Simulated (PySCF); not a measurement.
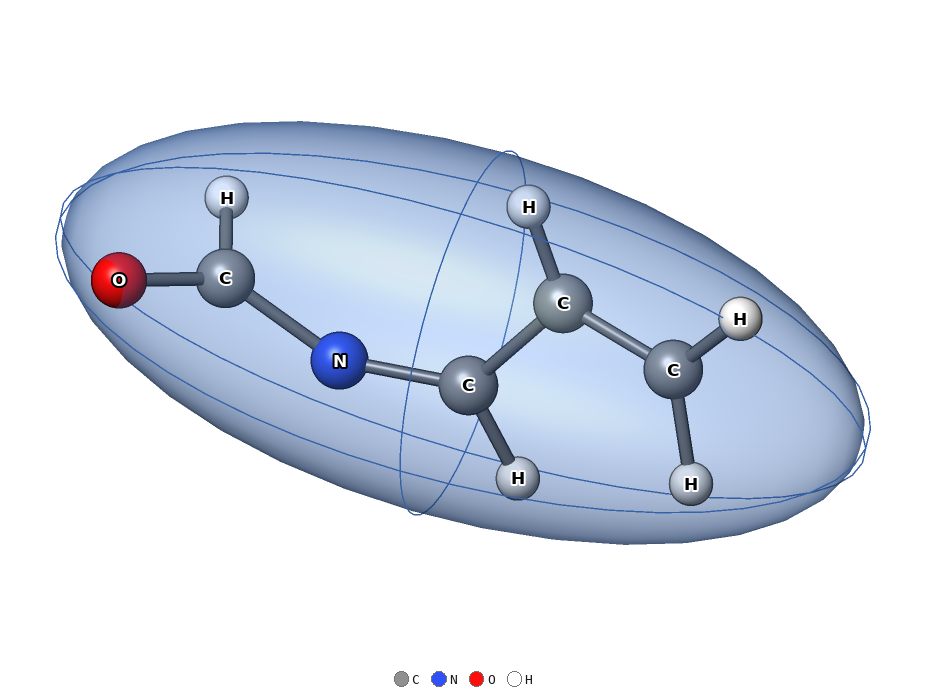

The ellipsoid shows the static dipole polarisability: its half-axes are proportional to the principal values. Geometry: a frame of a GFN2-xTB molecular-dynamics simulation, not a minimum. Computed with PBE0/def2-SVPD (PySCF 2.14.0).

Question. Give the principal values, the mean and the anisotropy.

Answer. Principal values 44.6, 48.2, 104.3 bohr³; mean 65.7 bohr³ (9.74 Å³); anisotropy 58.0 bohr³, so the longest axis is 2.34 times the shortest.

The TDDFT PBE0/def2-SVPD run behind this (11 atoms in its input) took 24 s (wall time) on one thread of Arm Neoverse N1, with a peak memory of 0.71 GiB. The host was shared with other jobs.
